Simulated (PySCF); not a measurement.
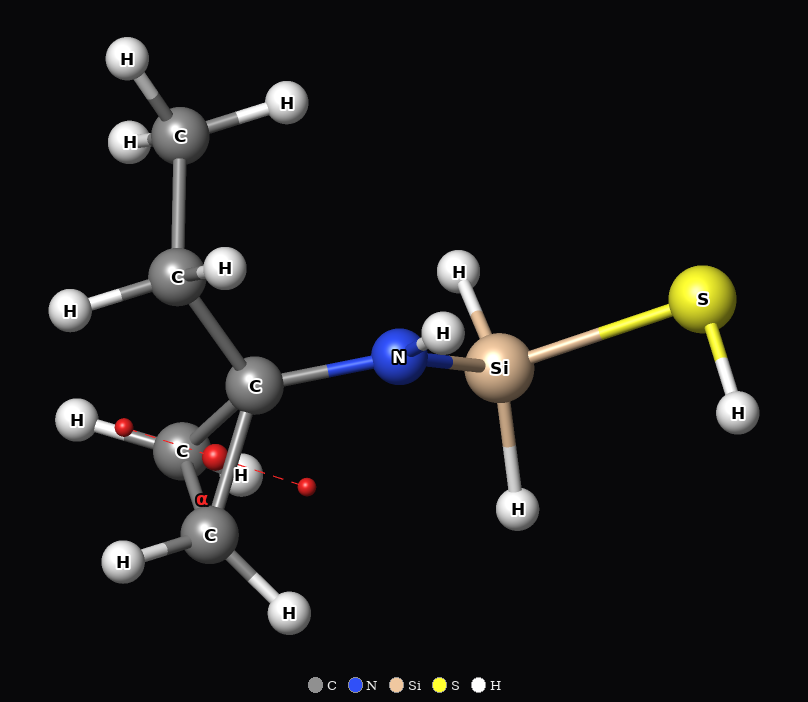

The small points mark where nucleus-independent chemical shifts (NICS) were computed: at the centre of each lettered ring and 1 Å above and below it. The computed structure is the end point of a GFN2-xTB optimisation. No frequency run is at hand to confirm it as a minimum. Method: GIAO PBE0/pcSseg-1 NMR shielding, non-relativistic, gas phase (PySCF 2.14.0).

Give NICS(0), NICS(1) and the out-of-plane component NICS(1)zz for each ring (means of the two sides).

```
ring  members  NICS(0)  NICS(1)  NICS(1)zz
   α       C3    −42.1     −8.0      −21.0
```

Values in ppm.

The geometry is semi-empirical. Around Si such bond lengths and angles can be off by a tenth of an ångström or more and by several degrees, and values that hang on the shape move with them.

The PBE0/pcSseg-1 NMR shielding run behind this (21 atoms in its input) took 92 s of wall time on one thread of Arm Neoverse N1, with a peak memory of 1 GiB. The host was shared, so the time is rough.
